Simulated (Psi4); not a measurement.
# Run report: Be$_{2}$H$_{2}$F$_{2}$, excited-state calculation

Be$_{2}$H$_{2}$F$_{2}$, computed with TDA (B3LYP)/def2-SVP, RKS (Psi4 1.11).

The geometry comes from this level: GFN2-xTB.

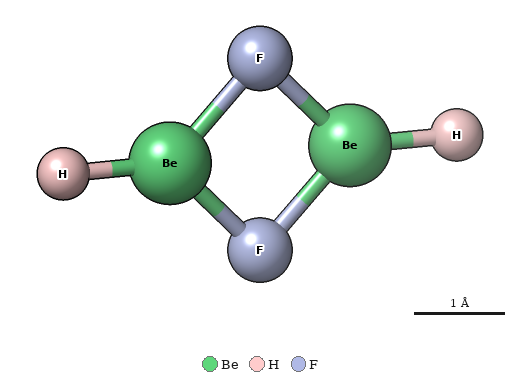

**Figure 1.** The structure (ball-and-stick view, seen at an oblique angle). Sticks mark near contacts. Bond lengths as drawn: Be–F 1.55 Å and Be–H 1.28 Å.

**Results in brief**

- outcome: converged
- total energy: −230.379009 hartree
- basis functions: 56
- HOMO: −8.86 eV
- LUMO: −0.56 eV
- dipole moment: 0.01 D
- lowest excitation: 7.33 eV
- hardware: 1 thread of Intel Xeon (Emerald Rapids), 16 GiB of memory available, shared host
- wall time: 18 s
- peak memory: 0.7 GiB

**Input file (job.dat)**
```python
memory 1600 mb

molecule m {
  Be     0.765320     0.271580    -0.708070
  H      1.671180     0.592080    -1.547800
  F     -0.490990    -0.628020    -0.771430
  Be    -0.764440    -0.272490     0.708840
  H     -1.671850    -0.593170     1.546870
  F      0.490770     0.630020     0.771600
  symmetry c1
}

set globals {
  basis def2-SVP
  puream true
  scf_type pk
  dft_radial_points 99
  dft_spherical_points 590
  save_jk true
}

from psi4.driver.procrouting.response.scf_response import tdscf_excitations
energy_value, wavefunction = energy('b3lyp', return_wfn=True)
states = tdscf_excitations(wavefunction, states=8, tda=True)
```

Launched with:
```bash
psi4 -n 1 job.dat job.out
```

**What the program printed**
```
Psi4 1.11 release

   => Loading Basis Set <=

    Name: DEF2-SVP
    Role: ORBITAL
    Keyword: BASIS

         ---------------------------------------------------------
                                   SCF
                              RKS Reference
                        1 Threads,   1525 MiB Core
         ---------------------------------------------------------

  ==> Geometry <==

    Molecular point group: c1
    Full point group: C1

    Geometry (in Angstrom), charge = 0, multiplicity = 1:

       Center              X                  Y                   Z               Mass
    ------------   -----------------  -----------------  -----------------  -----------------
         BE           0.765267002101     0.271085534776    -0.708229068533     9.012183065000
         H            1.671127002101     0.591585534776    -1.547959068533     1.007825032230
         F           -0.491042997899    -0.628514465224    -0.771589068533    18.998403162730
         BE          -0.764492997899    -0.272984465224     0.708680931467     9.012183065000
         H           -1.671902997899    -0.593664465224     1.546710931467     1.007825032230
         F            0.490717002101     0.629525534776     0.771440931467    18.998403162730

  Running in c1 symmetry.

  Rotational constants: A =      0.52531  B =      0.36015  C =      0.21366 [cm^-1]
  Rotational constants: A =  15748.31641  B =  10797.09016  C =   6405.48237 [MHz]
  Nuclear repulsion =   84.484928936008231

  Charge       = 0
  Multiplicity = 1
  Electrons    = 28
  Nalpha       = 14
  Nbeta        = 14

  ==> Algorithm <==

  SCF Algorithm Type is PK.
  DIIS enabled.
  MOM disabled.
  Fractional occupation disabled.
  Guess Type is SAD.
  Energy threshold   = 1.00e-06
  Density threshold  = 1.00e-06
  Integral threshold = 1.00e-12

  ==> Primary Basis <==

  Basis Set: DEF2-SVP
    Blend: DEF2-SVP
    Number of shells: 28
    Number of basis functions: 56
    Number of Cartesian functions: 58
    Spherical Harmonics?: true
    Max angular momentum: 2

  ==> DFT Potential <==

   => LibXC <=

    Version 7.1.2

   => Composite Functional: B3LYP <=

    B3LYP Hyb-GGA Exchange-Correlation Functional

    Deriv               =              1
    GGA                 =           TRUE
    Meta                =          FALSE

    Exchange Hybrid     =           TRUE
    MP2 Hybrid          =          FALSE

   => Exchange Functionals <=

    0.0800   Slater exchange
    0.7200         Becke 88

   => Exact (HF) Exchange <=

    0.2000               HF

   => Correlation Functionals <=

    0.1900   Vosko, Wilk & Nusair (VWN5_RPA)
    0.8100   Lee, Yang & Parr

   => LibXC Density Thresholds  <==

    XC_HYB_GGA_XC_B3LYP:  1.00E-15

   => Molecular Quadrature <=

    Radial Scheme          =       TREUTLER
    Pruning Scheme         =           NONE
    Nuclear Scheme         =       TREUTLER

    Blocking Scheme        =         OCTREE
    BS radius alpha        =              1
    Pruning alpha          =              1
    Radial Points          =             99
    Spherical Points       =            590
    Total Points           =         335293
    Total Blocks           =           2475
    Max Points             =            256
    Max Functions          =             56
    Weights Tolerance      =       1.00E-15

  ==> Integral Setup <==

  Using in-core PK algorithm.
   Calculation information:
      Number of atoms:                   6
      Number of AO shells:              28
      Number of primitives:             56
      Number of atomic orbitals:        58
      Number of basis functions:        56

      Integral cutoff                 1.00e-12
      Number of threads:                 1

  Performing in-core PK
  Using 2548812 doubles for integral storage.
  We computed 81095 shell quartets total.
  Whereas there are 82621 unique shell quartets.

  ==> DiskJK: Disk-Based J/K Matrices <==

    J tasked:                  Yes
    K tasked:                  Yes
    wK tasked:                  No
    Memory [MiB]:              701
    Schwarz Cutoff:          1E-12

  Cached 100.0% of DFT collocation blocks in 0.433 [GiB].

  Minimum eigenvalue in the overlap matrix is 1.1858576761E-03.
  Reciprocal condition number of the overlap matrix is 2.5012938547E-04.
    Using symmetric orthogonalization.

  ==> Pre-Iterations <==

  SCF Guess: Superposition of Atomic Densities via on-the-fly atomic UHF (no occupation information).

   -------------------------
    Irrep   Nso     Nmo
   -------------------------
     A         56      56
   -------------------------
    Total      56      56
   -------------------------

  ==> Iterations <==

                        Total Energy        Delta E     RMS |[F,P]|

   @RKS iter SAD:  -229.59973162238387   -2.29600e+02   0.00000e+00
   @RKS iter   1:  -230.26772944745110   -6.67998e-01   9.85977e-03 DIIS/ADIIS
   @RKS iter   2:  -230.20212918690225    6.56003e-02   1.35413e-02 DIIS/ADIIS
   @RKS iter   3:  -230.37790102504829   -1.75772e-01   7.55819e-04 DIIS/ADIIS
   @RKS iter   4:  -230.37900531789114   -1.10429e-03   5.46738e-05 DIIS
   @RKS iter   5:  -230.37900871137339   -3.39348e-06   6.91953e-06 DIIS
   @RKS iter   6:  -230.37900876288984   -5.15165e-08   1.69981e-06 DIIS
   @RKS iter   7:  -230.37900876543330   -2.54346e-09   6.28448e-07 DIIS
  Energy and wave function converged.

  ==> Post-Iterations <==

   Electrons on quadrature grid:
      Ntotal   =   28.0000050703 ; deviation = 5.070e-06

    Orbital Energies [Eh]
    ---------------------

    Doubly Occupied:

       1A    -24.742836     2A    -24.742740     3A     -4.088643
       4A     -4.088318     5A     -1.246576     6A     -1.208003
       7A     -0.576853     8A     -0.549636     9A     -0.540104
      10A     -0.517047    11A     -0.475708    12A     -0.472341
      13A     -0.336280    14A     -0.325607

    Virtual:

      15A     -0.020723    16A     -0.004958    17A      0.006794
      18A      0.031183    19A      0.077649    20A      0.083419
      21A      0.104772    22A      0.158348    23A      0.184636
      24A      0.219255    25A      0.256622    26A      0.285356
      27A      0.286972    28A      0.316195    29A      0.321716
      30A      0.471401    31A      0.744507    32A      0.939767
      33A      1.094246    34A      1.152440    35A      1.194577
      36A      1.222789    37A      1.292659    38A      1.339747
      39A      1.417596    40A      1.496268    41A      1.539376
      42A      1.739386    43A      1.767953    44A      1.793677
      45A      1.982170    46A      2.033166    47A      2.967890
      48A      2.969851    49A      2.989904    50A      3.003496
      51A      3.015563    52A      3.018183    53A      3.069370
      54A      3.071006    55A      3.126374    56A      3.225348

    Final Occupation by Irrep:
              A
    DOCC [    14 ]
    NA   [    14 ]
    NB   [    14 ]

  @RKS Final Energy:  -230.37900876543330

   => Energetics <=

    Nuclear Repulsion Energy =             84.4849289360082309
    One-Electron Energy =                -485.9007222962899277
    Two-Electron Energy =                 193.3203046100398126
    DFT Exchange-Correlation Energy =     -22.2835200151914457
    Empirical Dispersion Energy =           0.0000000000000000
    VV10 Nonlocal Energy =                  0.0000000000000000
    Total Energy =                       -230.3790087654332979

Computation Completed

Properties will be evaluated at   0.000000,   0.000000,   0.000000 [a0]

Properties computed using the SCF density matrix

 Multipole Moments:

 ------------------------------------------------------------------------------------
     Multipole            Electronic (a.u.)      Nuclear  (a.u.)        Total (a.u.)
 ------------------------------------------------------------------------------------

 L = 1.  Multiply by 2.5417464519 to convert [e a0] to [Debye]
 Dipole X            :          0.0024943           -0.0011602            0.0013341
 Dipole Y            :         -0.0011172           -0.0010866           -0.0022038
 Dipole Z            :          0.0029527           -0.0014625            0.0014902
 Magnitude           :                                                    0.0029761

 ------------------------------------------------------------------------------------

	total time  =          4 seconds =       0.07 minutes

******************************************************************************************
**********                               WARNING                                **********
**********       The names of excited state variables changed between 1.5       **********
**********     and 1.6. For a quick solution, remove the symmetry specifier     **********
**********   from the variable name. For full details, see 'Notes on Psivars'   **********
**********                        in the documentation.                         **********
******************************************************************************************

         ---------------------------------------------------------
                         TDSCF excitation energies
         ---------------------------------------------------------

  ==> Options <==

     Residual threshold  : 1.0000e-04
     Initial guess       : denominators
     Reference           : RHF
     Solver type         : TDA (Davidson)

  ==> Requested Excitations <==

      8 singlet states with A symmetry

  ==> Seeking the lowest 8 singlet states with A symmetry

                         Generalized Davidson Solver

  ==> Options <==

    Max number of iterations        = 60
    Eigenvector tolerance           = 1.0000e-04
    Max number of expansion vectors = 1600

  => Iterations <=
                           Max[D[value]]     Max[|R|]   # vectors
  DavidsonSolver iter   1:   3.42593e-01  5.02183e-02     32
  DavidsonSolver iter   2:   2.20664e-03  4.48832e-03     40
  DavidsonSolver iter   3:   1.88368e-05  8.62277e-04     48
  DavidsonSolver iter   4:   5.01932e-07  1.12237e-04     54
  DavidsonSolver iter   5:   7.42582e-09  7.04663e-05     56      Converged

******************************************************************************************
**********                               WARNING                                **********
**********  Length-gauge rotatory strengths are **NOT** gauge-origin invariant  **********
******************************************************************************************

                                    Excitation Energy         Total Energy        Oscillator Strength             Rotatory Strength
     #   Sym: GS->ES (Trans)        au              eV              au          au (length)    au (velocity)    au (length)    au (velocity)
    ---- -------------------- --------------- --------------- --------------- --------------- --------------- --------------- ---------------
     1        A->A (1 A)       0.26937         7.32998        -230.10964       0.0000          0.0000          0.0000          0.0000
     2        A->A (1 A)       0.28634         7.79158        -230.09267       0.1998          0.1036          0.0000          0.0000
     3        A->A (1 A)       0.29001         7.89158        -230.08900       0.2334          0.1391         -0.0000         -0.0000
     4        A->A (1 A)       0.30240         8.22860        -230.07661       0.0000          0.0000          0.0000          0.0000
     5        A->A (1 A)       0.31140         8.47359        -230.06761       0.1339          0.0952          0.0000          0.0000
     6        A->A (1 A)       0.32024         8.71411        -230.05877       0.0000          0.0000         -0.0000         -0.0000
     7        A->A (1 A)       0.32470         8.83565        -230.05430       0.0000          0.0000         -0.0000         -0.0000
     8        A->A (1 A)       0.34169         9.29790        -230.03732       0.2613          0.1270          0.0000          0.0000

Contributing excitations
Only contributions with abs(coeff) > 1.00e-01 will be printed:

Excited State    1 (1 A):   0.26937 au   169.15 nm f = 0.0000
  Sums of squares: Xssq =  1.000000e+00
     14a  ->  15a    -0.996094 (99.220%)

Excited State    2 (1 A):   0.28634 au   159.13 nm f = 0.1998
  Sums of squares: Xssq =  1.000000e+00
     13a  ->  15a     0.996425 (99.286%)

Excited State    3 (1 A):   0.29001 au   157.11 nm f = 0.2334
  Sums of squares: Xssq =  1.000000e+00
     14a  ->  16a     0.995083 (99.019%)

Excited State    4 (1 A):   0.30240 au   150.67 nm f = 0.0000
  Sums of squares: Xssq =  1.000000e+00
     13a  ->  16a    -0.996382 (99.278%)

Excited State    5 (1 A):   0.31140 au   146.32 nm f = 0.1339
  Sums of squares: Xssq =  1.000000e+00
     14a  ->  17a     0.990435 (98.096%)

Excited State    6 (1 A):   0.32024 au   142.28 nm f = 0.0000
  Sums of squares: Xssq =  1.000000e+00
     13a  ->  17a     0.990235 (98.057%)
     14a  ->  20a     0.100151 ( 1.003%)

Excited State    7 (1 A):   0.32470 au   140.32 nm f = 0.0000
  Sums of squares: Xssq =  1.000000e+00
     14a  ->  18a     0.997550 (99.511%)

Excited State    8 (1 A):   0.34169 au   133.35 nm f = 0.2613
  Sums of squares: Xssq =  1.000000e+00
     13a  ->  18a    -0.994276 (98.859%)

******************************************************************************************
**********                               WARNING                                **********
**********       The names of excited state variables changed between 1.5       **********
**********     and 1.6. For a quick solution, remove the symmetry specifier     **********
**********   from the variable name. For full details, see 'Notes on Psivars'   **********
**********                        in the documentation.                         **********
******************************************************************************************

    Psi4 run time: 0:00:16.28
```

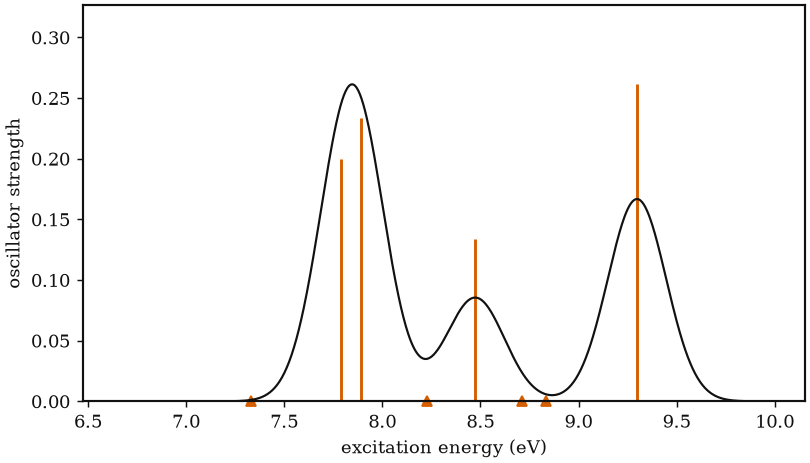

**Figure 2.** Computed excitations as sticks (degenerate states added up, dark ones marked on the axis), with a Gaussian envelope of 0.35 eV full width at half maximum, scaled to the tallest. Of the 8 states the lowest lies at 7.33 eV (f = 0.000); the strongest line is at 9.30 eV, or 133 nm (f = 0.261).

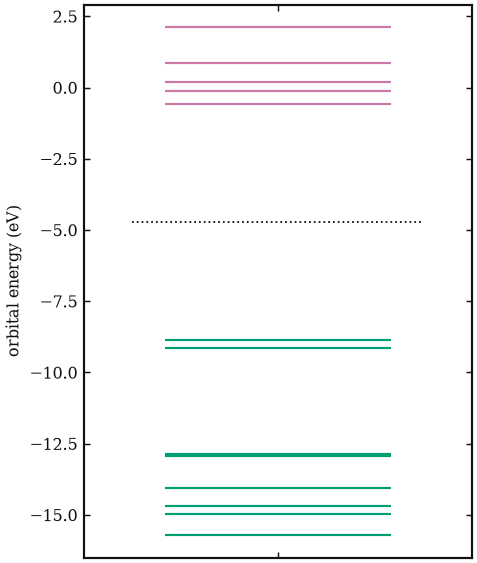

**Figure 3.** Orbital energies near the frontier; the dotted line parts filled from empty levels, and levels within 0.02 eV of each other stand side by side. Highest filled −8.86 eV, lowest empty −0.56 eV, 8.30 eV apart.
